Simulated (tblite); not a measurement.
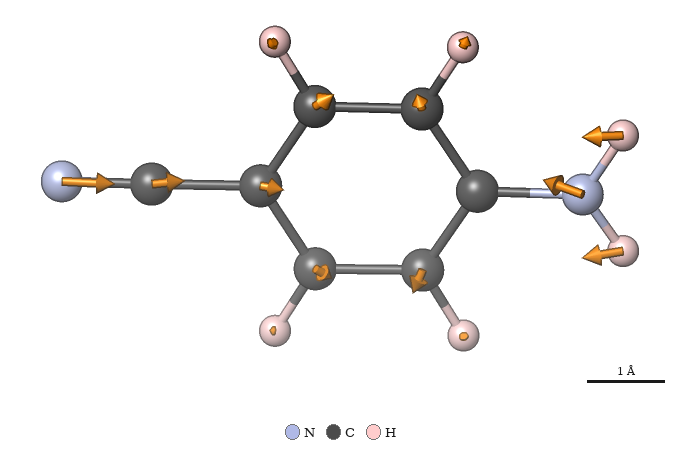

A relaxation of C7H6N2 (charge +1, multiplicity 2). The starting structure is drawn; orange arrows show the displacements, 10 times their true length. The two geometries are superimposed by the best rigid fit.

A ball-and-stick model, seen at a tilt.

The calculation used GFN2-xTB geometry optimisation, gas phase in tblite. 

> What happened in the run?

An N atom moves most after the best rigid fit: 0.070 Å. By element the largest moves are N 0.070 Å, H 0.056 Å, C 0.045 Å. Among the contacts that change: C–N 1.375 → 1.324 Å, C–C 1.393 → 1.429 Å, C–C 1.398 → 1.365 Å, C–N 1.174 → 1.147 Å. Among the angles between lasting bonds that change: C–C–H 118.4° → 120.9°. The energy falls by 4.65 kcal/mol in 16 geometry steps. Cost: 0.09 s on 1 thread of Arm Neoverse V2, on a shared host.
